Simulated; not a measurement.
H$_{2}$Si$_{2}$

```tsv
atom	x (Å)	y (Å)	z (Å)
Si	0.0102	0.1429	0.8162
Si	-0.6309	0.5114	-1.2707
H	-0.4356	1.5539	0.0279
H	0.8841	0.2231	-0.6125
```

Geometry: B3LYP-D4/def2-TZVP.

All numbers below come from an electronic-structure code, isolated molecule in a Gaussian basis; Kohn-Sham density functional theory, functional PBE0.

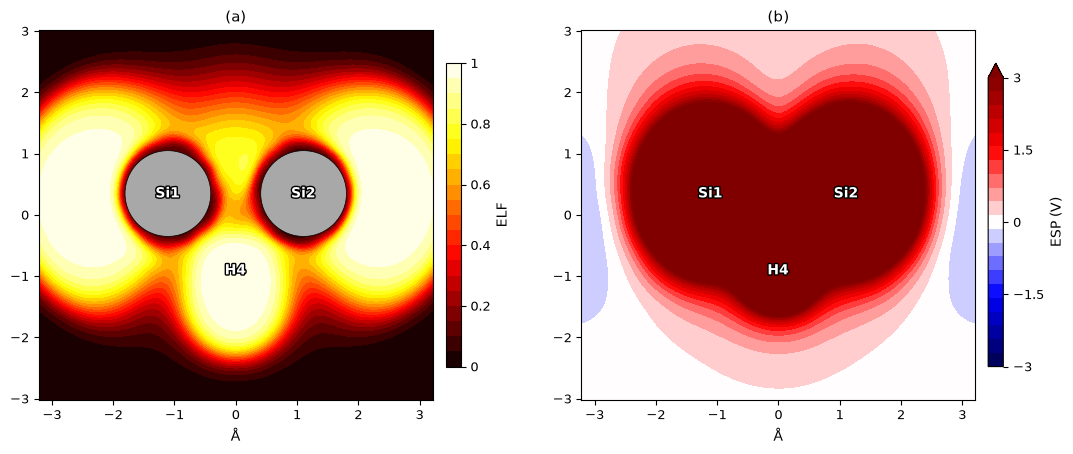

Figure 1. (a) ELF; (b) molecular electrostatic potential on the plane of atoms Si1, Si2 and H4. Grey discs cover the atomic cores in the ELF map.

Describe what can be read from this map.

Answer. Atoms in the plane: Si and H.
Si–Si (2.21 Å): the ELF peaks at about 0.70 between the atoms.
Si–H (1.68 Å): the ELF climbs to about 1 towards the hydrogen, as it does in any bond to H.
The ELF also peaks beside Si2 and Si1, away from the bonds: lone-pair regions.
In this plane, outside the dense part of the molecule, the potential is most negative (−0.4 V) near H4.

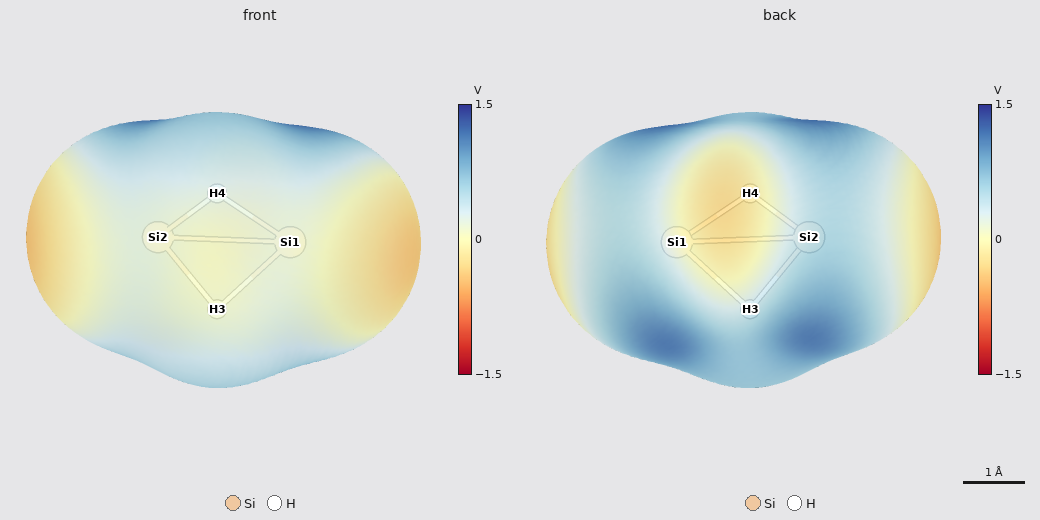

Figure 2. The molecular electrostatic potential painted on the density surface at 0.002 e/bohr³, seen from the front and from behind; red is negative and blue positive.

Describe the electrostatic potential map.

Answer. The most negative region (about −0.4 V, or −9 kcal/mol for a unit charge) lies over H4, the most positive (about +1.2 V, or +28 kcal/mol for a unit charge) over Si1 and Si2.

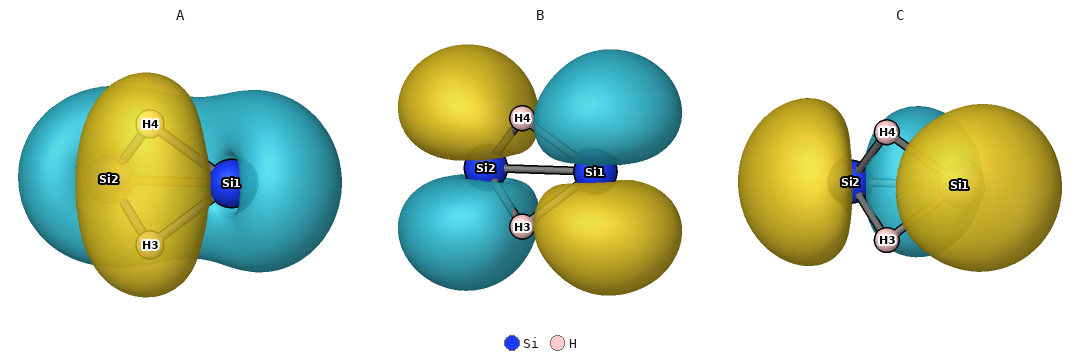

Figure 3. Three frontier orbitals at ±0.08 Å⁻³ᐟ² (yellow and cyan are the two phases), in no order.

Which picture is the HOMO−1, the HOMO and the LUMO?

Answer. A is the HOMO−1 (−8.19 eV). By Hirshfeld shares it lies mainly on Si1 (about 40 %), Si2 (about 40 %), H3 (about 10 %) and H4 (about 10 %); π-bonding across Si1–Si2. C is the HOMO (−6.02 eV). By Hirshfeld shares it lies mainly on Si1 (about 45 %) and Si2 (about 45 %). B is the LUMO (−1.92 eV). Its weight (Hirshfeld) is mainly on Si1 (about 45 %) and Si2 (about 45 %); π-antibonding (π*) across Si1–Si2.

What is the HOMO–LUMO gap?

Answer. 4.10 eV between the orbital energies.

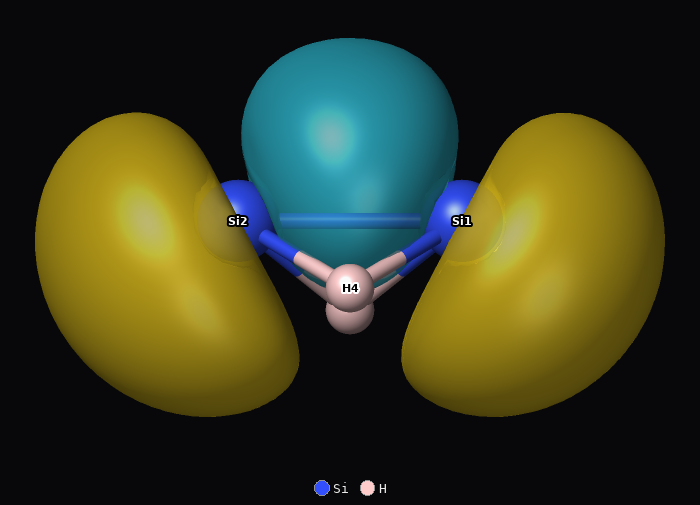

Figure 4. One frontier orbital at ±0.08 Å⁻³ᐟ² (yellow and cyan are the two phases), seen from one side.

Which orbital is it: HOMO or LUMO?

Answer. The HOMO, at −6.02 eV. By Hirshfeld shares it lies mainly on Si1 (about 45 %) and Si2 (about 45 %).

The run behind this (4 atoms in its input) took 6 s on one thread of AMD EPYC (Zen 3). Command: `dft run input.yaml --threads 1 --pin off --max-ram 2610MiB --events-out events.jsonl --progress --plain --runs-dir runs`. The host was shared, and the program was a development build.
